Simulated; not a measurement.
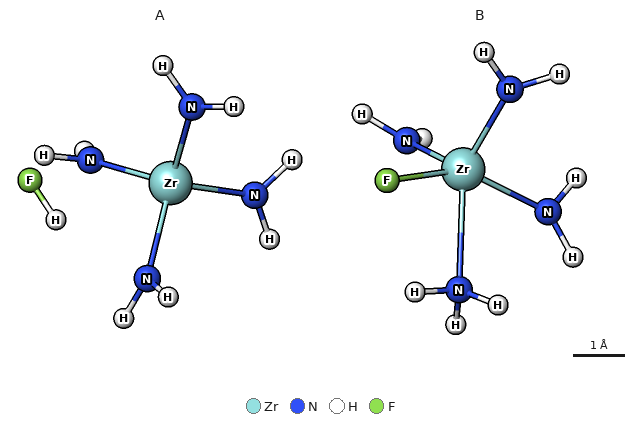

Two geometries of ZrN$_{4}$H$_{9}$F, drawn at one scale. One is the start of a relaxation, the other its converged end. A ball-and-stick model, seen at a tilt.

These are results of an electronic-structure code, RKS PBE/def2-SVP, not measurements. Set-up: no spin polarisation; force threshold 0.03 eV/Å; at most 50 steps.

**Which one is relaxed?**

Structure B is the relaxed one. The run was meant to prepare an end point of a later path (reaction) calculation, from a guessed geometry; whether the relaxed structure still is that end point isn't judged here. An H atom moves most after the best rigid fit: 1.62 Å. Largest moves by element: H 1.62 Å, N 0.84 Å, F 0.73 Å, Zr 0.67 Å. Near-neighbour distances that change, for instance: F–H 0.942 → 2.271 Å, H–N 2.244 → 1.030 Å, F–Zr 3.178 → 1.982 Å, N–Zr 2.179 → 2.474 Å. New bonds form, among them: F–Zr (3.18 → 1.98 Å), H–N (2.24 → 1.03 Å). Bonds break, among them: F–H (0.94 → 2.27 Å). Bond angles that change, for instance: N–Zr–N 109.3° → 76.5°, N–Zr–N 112.4° → 128.1°, Zr–N–H 126.1° → 139.4°. Among other motions, groups turn about N–Zr by about 35°. The energy falls by 152.8 kJ/mol in 19 accepted moves (21 points after the start). The largest force component goes from 0.98 to 0.03 eV/Å. The line search rejected the trial steps at points 10, 18 of the run, counted from 0. Cost: 55 s on 4 threads of Arm Neoverse V2, with other jobs on the host, peak memory 0.22 GiB.

Limits of the set-up: the start holds two separate molecules, 2.2 Å apart at their closest, whose relative position is a soft coordinate and is computed without a dispersion correction.
